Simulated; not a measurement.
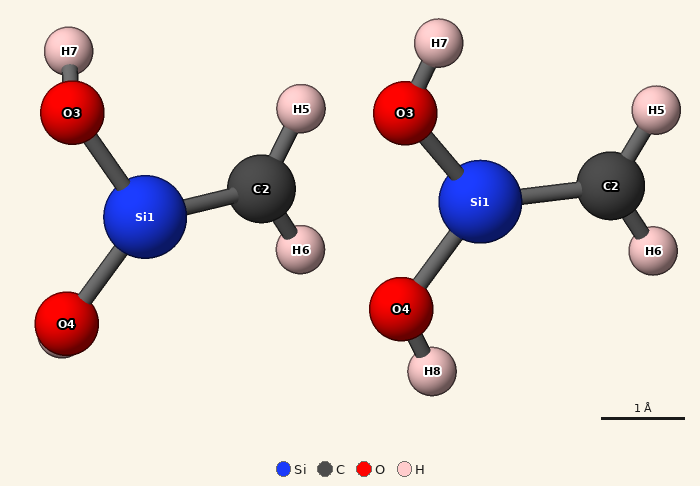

Two geometries of CH4O2Si, drawn at one scale. One is the start of a relaxation, the other its converged end. The picture is a ball-and-stick view, seen at a tilt.

The calculation used RKS PBE0-D4/def2-TZVP. Settings: force threshold 0.005 eV/Å; at most 200 steps.

Question: Which one is relaxed?

Answer: The right one is the relaxed one. It is one of the separated products of a reaction. The atom that moves furthest after the best rigid fit is H8 (0.61 Å). By element the largest moves are H 0.61 Å, Si 0.51 Å, O 0.32 Å, C 0.10 Å. Among the contacts that change: Si1–O3 1.659 → 1.622 Å, Si1–C2 1.709 → 1.686 Å. Among the angles between lasting bonds that change: C2–Si1–O3 118.9° → 128.0°, O3–Si1–O4 112.5° → 104.1°, C2–Si1–O4 119.7° → 128.0°. After 8 accepted moves (9 points after the start) the energy has fallen by 12.6 kcal/mol. The largest force component goes from 1.3 to 0.0046 eV/Å. The line search rejected the trial step at point 4 of the run, counted from 0. The run took of the order of 40 core-seconds on a shared host.

Hardware: 2 threads of AMD EPYC 7R13. The machine was shared, and the program was a development build.
